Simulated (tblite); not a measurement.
**C3H9Si (charge +1): geometry relaxation**

System: C3H9Si, charge +1, SMILES C[Si+](C)C.
Method: GFN2-xTB geometry optimisation, gas phase (tblite 0.8.0).

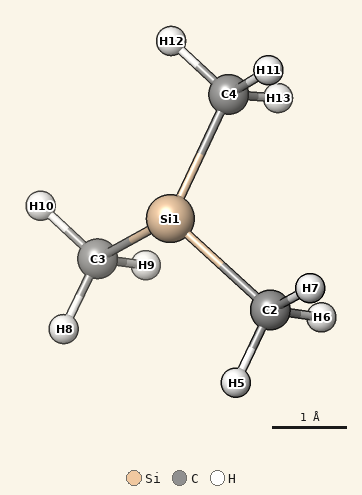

*The structure as given in the input (ball-and-stick view, seen at a tilt; atoms are numbered from 1 in the order of the input).*

Bond lengths as drawn: C–H 1.08 to 1.12 Å and C–Si 1.89 to 1.91 Å.

**Input file**
```
{"job": {"kind": "relax", "xc": "GFN2-xTB", "basis": "xTB"}, "charge": 1, "multiplicity": 1}
Si    -0.815200    -0.004800     0.029100
C     -1.517300    -0.933000    -1.467900
C     -1.359700    -0.825000     1.639200
C     -1.417400     1.801900    -0.034000
H     -1.171700    -1.993100    -1.418300
H     -2.619300    -0.938100    -1.450300
H     -1.163400    -0.482600    -2.398700
H     -1.015300    -1.850800     1.688500
H     -2.466900    -0.827200     1.715400
H     -0.979900    -0.285200     2.513300
H     -1.080400     2.282300    -0.940200
H     -1.029900     2.346000     0.845100
H     -2.526300     1.840500     0.033400
```

The first line tells a small driver script what to run in tblite; the rest is the geometry in Å.

Run as:
```bash
OMP_NUM_THREADS=1 python <driver script> task.json out
```

**Log**
```
step      E/eV     max force
  0    -333.99388    2.904
  1    -334.15933    2.278
  2    -334.37095    0.859
  3    -334.40755    0.461
  4    -334.43814    0.433
  5    -334.46611    0.472
  6    -334.49755    0.481
  7    -334.52978    0.452
  8    -334.56616    0.408
  9    -334.59883    0.480
 10    -334.62484    0.422
 11    -334.64375    0.347
 12    -334.66005    0.327
 13    -334.68365    0.412
 14    -334.71901    0.595
 15    -334.74927    0.499
 16    -334.76093    0.210
 17    -334.76428    0.086
 18    -334.76519    0.089
 19    -334.76586    0.064
 20    -334.76655    0.035
 21    -334.76670    0.015
 22    -334.76673    0.008
 23    -334.69812    0.861
 24    -334.74833    0.424
 25    -334.76435    0.309
 26    -334.76760    0.212
 27    -334.76934    0.032
 28    -334.76937    0.018
 29    -334.76941    0.011
 30    -334.76943    0.017
 31    -334.76945    0.020
 32    -334.76947    0.013
 33    -334.76948    0.009
```

**Trajectory as extended XYZ (Å, eV, eV/Å), 16 of the 34 frames kept, from step=0 to step=33**
```
13
Properties=species:S:1:pos:R:3:forces:R:3 step=0 energy=-333.99388
Si   -0.8152   -0.0048    0.0291   -2.8850   0.3280  -0.0380
C    -1.5173   -0.9330   -1.4679    0.9120  -0.7710   0.0260
C    -1.3597   -0.8250    1.6392    0.2650   0.1480   0.3630
C    -1.4174    1.8019   -0.0340    0.4450  -0.0810   0.7800
H    -1.1717   -1.9931   -1.4183   -0.3510   0.6270  -0.3660
H    -2.6193   -0.9381   -1.4503    0.6270   0.1320   0.0690
H    -1.1634   -0.4826   -2.3987   -0.2200  -0.2740  -0.0310
H    -1.0153   -1.8508    1.6885   -0.0270  -0.2100   0.2220
H    -2.4669   -0.8272    1.7154    0.7480   0.0510  -0.2350
H    -0.9799   -0.2852    2.5133   -0.0810  -0.2190  -0.0240
H    -1.0804    2.2823   -0.9402   -0.0940   0.3760  -0.1150
H    -1.0299    2.3460    0.8451   -0.1790   0.0740  -0.4750
H    -2.5263    1.8405    0.0334    0.8400  -0.1800  -0.1770
13
Properties=species:S:1:pos:R:3:forces:R:3 step=2 energy=-334.37095
Si   -0.9754    0.0079    0.0311   -0.5970  -0.2910   0.2020
C    -1.4826   -0.9571   -1.4705   -0.3290   0.4870  -0.2020
C    -1.3437   -0.8255    1.6540    0.1270  -0.2460   0.0280
C    -1.3948    1.8040   -0.0147   -0.0030   0.4490  -0.4630
H    -1.1839   -1.9778   -1.4393    0.2750  -0.7970  -0.1650
H    -2.5780   -0.9324   -1.4477    0.1310  -0.1000  -0.1490
H    -1.1738   -0.4992   -2.4019    0.1050  -0.0740  -0.2450
H    -1.0168   -1.8598    1.7017    0.0780  -0.0850   0.1200
H    -2.4291   -0.8251    1.7047   -0.1320  -0.0990   0.1750
H    -0.9808   -0.2937    2.5193    0.1750   0.0690   0.3050
H    -1.0880    2.2993   -0.9368    0.0160   0.1200   0.1010
H    -1.0339    2.3581    0.8304    0.2410   0.3900   0.3260
H    -2.4819    1.8322    0.0244   -0.0860   0.1770  -0.0340
13
Properties=species:S:1:pos:R:3:forces:R:3 step=4 energy=-334.43814
Si   -1.0457    0.0029    0.0400    0.1090   0.0790  -0.0050
C    -1.4815   -0.9561   -1.4812   -0.0110  -0.2880  -0.1750
C    -1.3358   -0.8353    1.6645   -0.1360  -0.0700   0.2530
C    -1.3884    1.8233   -0.0211   -0.0920   0.1410   0.1390
H    -1.1774   -1.9999   -1.4536    0.0840  -0.0270  -0.1220
H    -2.5662   -0.9363   -1.4560   -0.2730  -0.1760  -0.2860
H    -1.1710   -0.5063   -2.4159    0.1320  -0.0160  -0.1670
H    -1.0125   -1.8682    1.7114    0.1230  -0.1210   0.0950
H    -2.4243   -0.8305    1.7121   -0.1270  -0.1840   0.3400
H    -0.9731   -0.2945    2.5332    0.1170  -0.0430   0.0870
H    -1.0872    2.3128   -0.9360    0.1430   0.1920  -0.1390
H    -1.0248    2.3781    0.8375    0.1160   0.1440   0.0000
H    -2.4750    1.8410    0.0199   -0.1850   0.3690  -0.0210
13
Properties=species:S:1:pos:R:3:forces:R:3 step=7 energy=-334.52978
Si   -1.1186    0.0028    0.0485    0.0630   0.0850  -0.1520
C    -1.4893   -0.9838   -1.5166    0.0370  -0.0360   0.1400
C    -1.3448   -0.8574    1.7056   -0.0650   0.1350  -0.1470
C    -1.3954    1.8694   -0.0185   -0.0390  -0.2140   0.1060
H    -1.1552   -2.0337   -1.4912   -0.1010   0.4400  -0.0250
H    -2.5846   -0.9737   -1.5175    0.0860  -0.2370  -0.3390
H    -1.1483   -0.5226   -2.4519   -0.0350  -0.1410   0.2800
H    -0.9893   -1.8907    1.7394   -0.0170   0.2010   0.0280
H    -2.4373   -0.8696    1.7821    0.1080  -0.1980   0.3920
H    -0.9458   -0.3047    2.5633   -0.0620  -0.1760  -0.1890
H    -1.0669    2.3533   -0.9435    0.0030  -0.0990   0.2170
H    -0.9966    2.4244    0.8433   -0.1260  -0.1810  -0.3320
H    -2.4906    1.9172    0.0118    0.1480   0.4230   0.0210
13
Properties=species:S:1:pos:R:3:forces:R:3 step=9 energy=-334.59883
Si   -1.1581    0.0074    0.0441   -0.3340  -0.1030   0.0480
C    -1.4994   -1.0037   -1.5349   -0.1220   0.4190   0.2000
C    -1.3595   -0.8661    1.7255    0.0580   0.0610  -0.3050
C    -1.4075    1.8908   -0.0135    0.0030  -0.1860  -0.2210
H    -1.1419   -2.0313   -1.5217    0.0170   0.0240   0.1440
H    -2.5969   -1.0261   -1.5983    0.2660  -0.1390  -0.1610
H    -1.1303   -0.5453   -2.4590   -0.0340   0.0060   0.2340
H    -0.9710   -1.8914    1.7631   -0.0700   0.2540  -0.1250
H    -2.4436   -0.9195    1.8756    0.1880  -0.0720   0.1710
H    -0.9274   -0.3257    2.5728   -0.0690  -0.0050  -0.1880
H    -1.0487    2.3762   -0.9318   -0.0500  -0.2500   0.1970
H    -0.9817    2.4475    0.8249   -0.0590  -0.1990  -0.0350
H    -2.4968    2.0182    0.0081    0.2040   0.1890   0.0430
13
Properties=species:S:1:pos:R:3:forces:R:3 step=11 energy=-334.64375
Si   -1.2049    0.0079    0.0431   -0.3110  -0.0810   0.1310
C    -1.5065   -0.9985   -1.5314   -0.0740   0.1270   0.0250
C    -1.3660   -0.8645    1.7200    0.0000  -0.0120  -0.0560
C    -1.4137    1.8871   -0.0164   -0.0290   0.0000  -0.1050
H    -1.1360   -2.0187   -1.5279    0.1120  -0.1160   0.2700
H    -2.5890   -1.0634   -1.6533   -0.0170  -0.0290  -0.0380
H    -1.1225   -0.5556   -2.4473    0.0870   0.2430   0.0280
H    -0.9646   -1.8772    1.7666    0.0470   0.0090  -0.2510
H    -2.4324   -0.9514    1.9374    0.0120   0.0090   0.0080
H    -0.9221   -0.3376    2.5632    0.0520   0.2090  -0.1010
H    -1.0405    2.3732   -0.9169    0.0720  -0.2060  -0.1480
H    -0.9785    2.4438    0.8093    0.0920  -0.1820   0.2150
H    -2.4857    2.0858    0.0084   -0.0410   0.0290   0.0210
13
Properties=species:S:1:pos:R:3:forces:R:3 step=13 energy=-334.68365
Si   -1.2803    0.0045    0.0514   -0.0330   0.1330  -0.0630
C    -1.5144   -0.9879   -1.5256    0.0220  -0.3600  -0.2000
C    -1.3710   -0.8626    1.7121   -0.1240  -0.0610   0.3200
C    -1.4198    1.8817   -0.0230   -0.0920   0.1600   0.2020
H    -1.1242   -2.0102   -1.5084    0.0740   0.1240   0.2630
H    -2.5809   -1.0963   -1.7018   -0.2120   0.0230  -0.0150
H    -1.1100   -0.5433   -2.4313    0.1220   0.2690   0.0410
H    -0.9555   -1.8641    1.7463    0.1520  -0.1620  -0.2570
H    -2.4185   -0.9766    1.9880   -0.1410   0.0140  -0.0290
H    -0.9143   -0.3296    2.5434    0.1270   0.2430  -0.0790
H    -1.0280    2.3511   -0.9175    0.1460  -0.1490  -0.2830
H    -0.9701    2.4209    0.8111    0.1190  -0.2220   0.1260
H    -2.4756    2.1433    0.0101   -0.1600  -0.0100  -0.0250
13
Properties=species:S:1:pos:R:3:forces:R:3 step=15 energy=-334.74927
Si   -1.4294    0.0048    0.0625    0.1540   0.2030  -0.2360
C    -1.5375   -0.9838   -1.5284    0.0380  -0.4540  -0.2030
C    -1.3920   -0.8648    1.7166   -0.1260  -0.0490   0.3250
C    -1.4430    1.8843   -0.0284   -0.0840   0.1940   0.2840
H    -1.0916   -1.9871   -1.4427   -0.0180   0.3240   0.0530
H    -2.5772   -1.1624   -1.8024   -0.0790   0.0720   0.0090
H    -1.0748   -0.4948   -2.3900    0.0060   0.0280   0.1760
H    -0.9253   -1.8458    1.6801    0.1010  -0.0720  -0.0940
H    -2.4022   -1.0269    2.0898   -0.1270  -0.0170  -0.0290
H    -0.8880   -0.2913    2.4944    0.1040   0.0730  -0.0610
H    -0.9920    2.2864   -0.9358    0.0050  -0.1050   0.0080
H    -0.9425    2.3522    0.8272    0.0500  -0.1490  -0.1330
H    -2.4672    2.2602    0.0120   -0.0230  -0.0460  -0.1000
13
Properties=species:S:1:pos:R:3:forces:R:3 step=18 energy=-334.76519
Si   -1.4373    0.0097    0.0556   -0.0440  -0.0320   0.0290
C    -1.5446   -0.9922   -1.5325   -0.0160   0.0500   0.0550
C    -1.4005   -0.8650    1.7227    0.0140   0.0260  -0.0560
C    -1.4517    1.8881   -0.0222    0.0090  -0.0500   0.0080
H    -1.0837   -1.9718   -1.4225    0.0700  -0.0500  -0.0230
H    -2.5811   -1.1678   -1.8155   -0.0560   0.0210  -0.0100
H    -1.0687   -0.4820   -2.3701    0.0180  -0.0230   0.0030
H    -0.9173   -1.8411    1.6592    0.0050   0.0290   0.0140
H    -2.4076   -1.0339    2.1012   -0.0430  -0.0110  -0.0180
H    -0.8791   -0.2782    2.4792    0.0370  -0.0110  -0.0090
H    -0.9878    2.2629   -0.9358   -0.0190   0.0070   0.0410
H    -0.9339    2.3287    0.8279    0.0790   0.0380   0.0180
H    -2.4694    2.2733    0.0076   -0.0530   0.0040  -0.0510
13
Properties=species:S:1:pos:R:3:forces:R:3 step=20 energy=-334.76655
Si   -1.4384    0.0089    0.0560   -0.0240  -0.0080   0.0240
C    -1.5459   -0.9933   -1.5315   -0.0020  -0.0040   0.0120
C    -1.4011   -0.8643    1.7226    0.0030   0.0020  -0.0070
C    -1.4523    1.8878   -0.0193    0.0010  -0.0030   0.0100
H    -1.0795   -1.9734   -1.4263    0.0040   0.0050  -0.0070
H    -2.5844   -1.1653   -1.8154    0.0030   0.0050   0.0050
H    -1.0680   -0.4852   -2.3698    0.0030  -0.0030   0.0110
H    -0.9166   -1.8399    1.6616   -0.0060   0.0220  -0.0020
H    -2.4105   -1.0346    2.0991    0.0130   0.0060  -0.0190
H    -0.8760   -0.2799    2.4795   -0.0030  -0.0070  -0.0230
H    -0.9896    2.2649   -0.9320   -0.0030  -0.0070   0.0090
H    -0.9283    2.3327    0.8273    0.0070   0.0000  -0.0060
H    -2.4721    2.2726    0.0030    0.0020  -0.0080  -0.0070
13
Properties=species:S:1:pos:R:3:forces:R:3 step=22 energy=-334.76673
Si   -1.4434    0.0087    0.0569    0.0000   0.0020   0.0000
C    -1.5465   -0.9932   -1.5302   -0.0040  -0.0020   0.0010
C    -1.4015   -0.8637    1.7217   -0.0030  -0.0030   0.0000
C    -1.4527    1.8868   -0.0182   -0.0040   0.0040   0.0000
H    -1.0778   -1.9721   -1.4244   -0.0040   0.0010  -0.0070
H    -2.5844   -1.1654   -1.8164    0.0070  -0.0040   0.0020
H    -1.0672   -0.4841   -2.3670    0.0010  -0.0020   0.0080
H    -0.9161   -1.8380    1.6592    0.0010   0.0010   0.0000
H    -2.4100   -1.0350    2.0988    0.0030   0.0020  -0.0030
H    -0.8750   -0.2788    2.4766   -0.0010  -0.0010  -0.0060
H    -0.9896    2.2620   -0.9313    0.0030  -0.0050   0.0030
H    -0.9264    2.3304    0.8274   -0.0040   0.0040  -0.0040
H    -2.4719    2.2733    0.0017    0.0050   0.0000   0.0050
13
Properties=species:S:1:pos:R:3:forces:R:3 step=24 energy=-334.74833
Si   -1.4434    0.0082    0.0572   -0.0160   0.0070   0.0480
C    -1.5460   -0.9952   -1.5357   -0.0020   0.0080   0.0190
C    -1.4003   -0.8676    1.7298   -0.0100   0.0010   0.0030
C    -1.4570    1.8936   -0.0178   -0.0060  -0.0080   0.0000
H    -0.9211   -1.8949   -1.4797   -0.1450   0.1710  -0.0730
H    -2.5771   -1.3215   -1.7171    0.2330   0.0350  -0.0090
H    -1.2260   -0.4070   -2.4047   -0.0750  -0.1670   0.1490
H    -1.1306   -1.9305    1.6166   -0.1060   0.3800   0.1430
H    -2.3908   -0.8151    2.2110    0.4060  -0.0670  -0.1010
H    -0.6729   -0.3891    2.4061   -0.2890  -0.2460  -0.1830
H    -0.8080    2.2630   -0.8249   -0.2010  -0.0320   0.2560
H    -1.1180    2.3341    0.9314   -0.1130  -0.0510  -0.3110
H    -2.4745    2.2596   -0.2173    0.3250  -0.0290   0.0610
13
Properties=species:S:1:pos:R:3:forces:R:3 step=26 energy=-334.76760
Si   -1.4441    0.0084    0.0587   -0.0120  -0.0010  -0.0170
C    -1.5459   -0.9938   -1.5332    0.0110   0.0730   0.1190
C    -1.4006   -0.8661    1.7271    0.0010   0.0960  -0.1890
C    -1.4571    1.8907   -0.0176    0.0060  -0.1750   0.0100
H    -0.9262   -1.8891   -1.4827   -0.0060  -0.0070  -0.0270
H    -2.5690   -1.3205   -1.7177    0.0060  -0.0180  -0.0200
H    -1.2286   -0.4131   -2.3997   -0.0040  -0.0170  -0.0080
H    -1.1343   -1.9176    1.6222   -0.0020  -0.0120   0.0480
H    -2.3767   -0.8177    2.2081    0.0060  -0.0230   0.0480
H    -0.6830   -0.3981    2.4002   -0.0040  -0.0320   0.0370
H    -0.8150    2.2624   -0.8159   -0.0020   0.0320   0.0100
H    -1.1220    2.3329    0.9204   -0.0060   0.0430  -0.0100
H    -2.4631    2.2592   -0.2152    0.0050   0.0410  -0.0010
13
Properties=species:S:1:pos:R:3:forces:R:3 step=29 energy=-334.76941
Si   -1.4448    0.0084    0.0570   -0.0040   0.0010   0.0080
C    -1.5456   -0.9918   -1.5299   -0.0010  -0.0070  -0.0090
C    -1.4007   -0.8631    1.7211    0.0000  -0.0040   0.0050
C    -1.4570    1.8855   -0.0173   -0.0010   0.0100   0.0000
H    -0.9271   -1.8884   -1.4841    0.0030  -0.0040  -0.0040
H    -2.5674   -1.3212   -1.7185   -0.0020  -0.0080  -0.0040
H    -1.2292   -0.4145   -2.3989    0.0000   0.0020  -0.0030
H    -1.1349   -1.9164    1.6250   -0.0030   0.0040   0.0060
H    -2.3743   -0.8190    2.2099    0.0090  -0.0020   0.0050
H    -0.6844   -0.4007    2.4009   -0.0030  -0.0070  -0.0040
H    -0.8160    2.2634   -0.8141    0.0020   0.0030   0.0040
H    -1.1229    2.3346    0.9185   -0.0030   0.0050  -0.0030
H    -2.4612    2.2610   -0.2150    0.0030   0.0090  -0.0010
13
Properties=species:S:1:pos:R:3:forces:R:3 step=31 energy=-334.76945
Si   -1.4455    0.0084    0.0563   -0.0020   0.0020   0.0200
C    -1.5457   -0.9925   -1.5306    0.0000   0.0010   0.0030
C    -1.4008   -0.8633    1.7210    0.0000  -0.0040   0.0050
C    -1.4571    1.8862   -0.0172   -0.0010   0.0020  -0.0010
H    -0.9268   -1.8888   -1.4847    0.0040  -0.0030  -0.0040
H    -2.5674   -1.3223   -1.7189   -0.0020  -0.0080  -0.0060
H    -1.2292   -0.4143   -2.3990   -0.0010  -0.0010  -0.0070
H    -1.1352   -1.9166    1.6261   -0.0030   0.0030  -0.0010
H    -2.3737   -0.8195    2.2112    0.0040   0.0010   0.0000
H    -0.6844   -0.4016    2.4011    0.0000  -0.0010  -0.0080
H    -0.8156    2.2639   -0.8137    0.0020   0.0020   0.0020
H    -1.1232    2.3357    0.9185   -0.0020   0.0000  -0.0010
H    -2.4609    2.2624   -0.2152    0.0010   0.0060  -0.0030
13
Properties=species:S:1:pos:R:3:forces:R:3 step=33 energy=-334.76948
Si   -1.4460    0.0084    0.0568   -0.0030   0.0000   0.0030
C    -1.5458   -0.9929   -1.5309    0.0000   0.0040   0.0070
C    -1.4009   -0.8635    1.7212    0.0000  -0.0010   0.0020
C    -1.4572    1.8867   -0.0172   -0.0010  -0.0030   0.0000
H    -0.9264   -1.8891   -1.4854    0.0000   0.0040  -0.0020
H    -2.5675   -1.3234   -1.7195    0.0050  -0.0030  -0.0040
H    -1.2293   -0.4143   -2.3994   -0.0040  -0.0050   0.0010
H    -1.1355   -1.9168    1.6267   -0.0010  -0.0040  -0.0050
H    -2.3732   -0.8197    2.2122   -0.0040   0.0020   0.0020
H    -0.6842   -0.4021    2.4009    0.0070   0.0040  -0.0030
H    -0.8152    2.2644   -0.8133    0.0020  -0.0010   0.0010
H    -1.1236    2.3364    0.9184   -0.0010  -0.0020   0.0010
H    -2.4607    2.2637   -0.2155    0.0010   0.0030  -0.0040
```

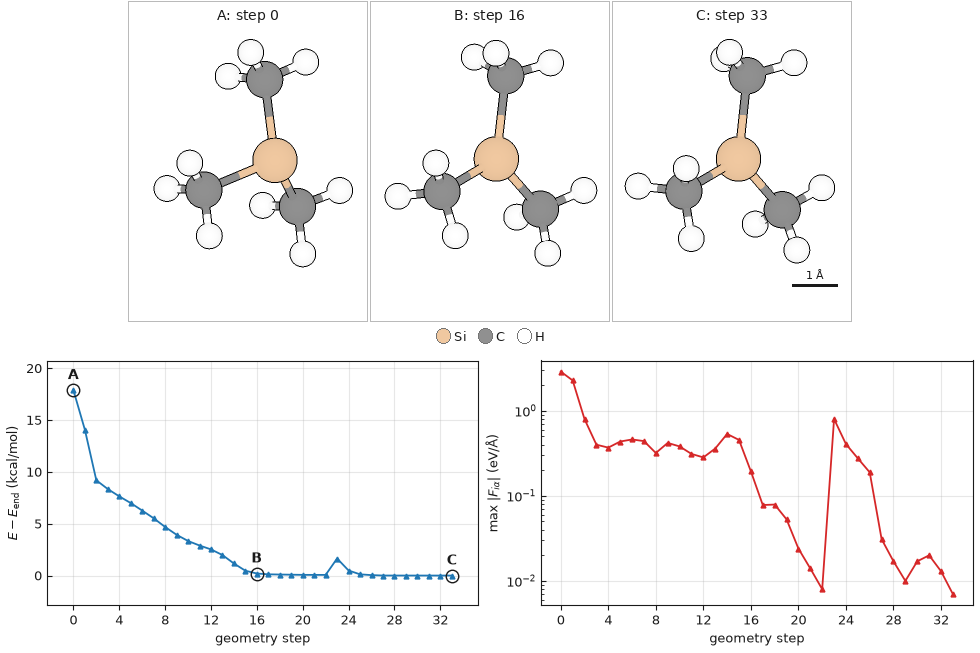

*Frames of the relaxation (ball-and-stick view, seen at a tilt) above the curves, on which the letters mark them (steps are counted from 0).*

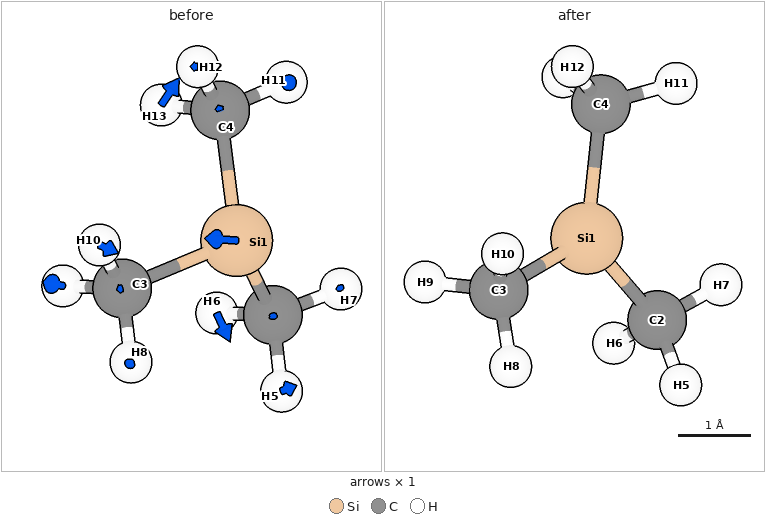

*Before (left) and after (right) the relaxation, at one scale (ball-and-stick view, seen at a tilt). The blue arrows give the displacements, at true length.*

Over 33 geometry steps the energy falls by 17.9 kcal/mol. The largest force component goes from 2.9 to 0.007 eV/Å. The largest move after the best rigid fit is that of Si1, 0.63 Å. By element the largest moves are Si 0.63 Å, H 0.51 Å, C 0.10 Å. Among the contacts that change: C2–H5 1.116 → 1.090 Å, Si1–C4 1.905 → 1.880 Å, C3–H9 1.110 → 1.090 Å, Si1–C2 1.896 → 1.880 Å. Among the angles that change: C2–Si1–C4 108.7° → 119.9°, C3–Si1–C4 110.4° → 119.9°, C2–Si1–C3 110.7° → 120.1°. (Atoms are counted from 1 in the order of the input.)

**Summary**

- outcome: converged
- total energy: −334.7695 eV
- hardware: 1 CPU thread, shared host
- peak memory: 0.51 GiB

Run time: the GFN2-xTB geometry optimisation behind this (13 atoms in its input) took 0.08 s of wall time on one thread of Arm Neoverse V2. The machine was shared with other jobs.
